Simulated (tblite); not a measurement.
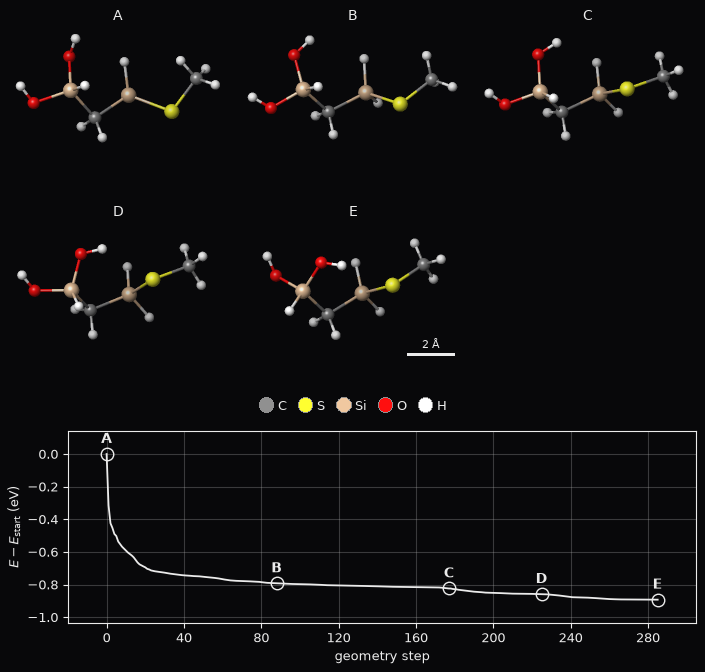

Frames of a relaxation of C₂H₁₀O₂SSi₂, marked on the history of the run. Style: ball-and-stick. Shown at a tilt.

All numbers below come from tblite 0.8.0, GFN2-xTB geometry optimisation, gas phase. 

Question: Describe the path.

Answer: The atom that moves furthest after the best rigid fit is an H atom (2.47 Å). By element the largest moves are H 2.47 Å, O 2.01 Å, S 1.47 Å, C 0.62 Å, Si 0.30 Å. Some distances before and after: O–Si 1.737 → 1.627 Å, O–Si 1.706 → 1.623 Å, S–Si 2.117 → 2.161 Å, H–O 0.996 → 0.955 Å. Among the angles between lasting bonds that change: Si–O–H 109.8° → 120.0°, C–S–Si 108.9° → 99.7°, Si–O–H 110.0° → 118.7°. Among other motions, groups turn about O–Si by about 90°, C–Si by about 70°, C–Si by about 50°. After 285 geometry steps the energy has fallen by 0.892 eV. Cost: 11 s on 1 thread of Intel(R) Xeon(R) Processor @ 2.50GHz, with other jobs on the host. From step 0 to 88: the S atom moves most (0.97 Å), energy −0.792 eV. From step 88 to 177: H atoms move most (0.85 Å), energy −0.031 eV. From step 177 to 225: an H atom moves most (0.96 Å), energy −0.034 eV. From step 225 to 285: an H atom moves most (1.17 Å), energy −0.034 eV.

```csv
step,"E − E(0), eV"
0,0.0000
1,-0.3145
2,-0.4241
3,-0.4524
4,-0.4893
5,-0.5021
6,-0.5359
7,-0.5519
8,-0.5679
9,-0.5799
10,-0.5920
24,-0.7160
39,-0.7421
53,-0.7553
68,-0.7771
82,-0.7879
97,-0.7963
111,-0.8015
126,-0.8061
140,-0.8102
155,-0.8144
169,-0.8160
184,-0.8340
198,-0.8500
213,-0.8557
227,-0.8590
242,-0.8777
256,-0.8857
271,-0.8914
285,-0.8922
```
